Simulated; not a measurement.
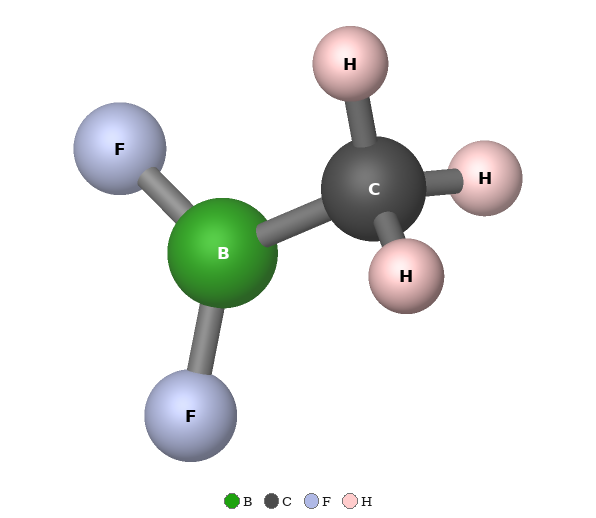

The computed structure is the end point of a PBE0-D4/def2-TZVP optimisation. Properties computed with RKS PBE0-D4/def2-TZVP.

Predict the main results.

The species is CH3BF2.
- dipole moment: 1.68 D
- harmonic zero-point energy: 121.0 kJ/mol
- dispersion correction: −6.5 kJ/mol

Timing: the PBE0-D4/def2-TZVP vibrational analysis behind this (7 atoms in its input) needed 50 s (wall time) on 4 threads of Arm Neoverse N1. The host was shared, and the program was a development build.
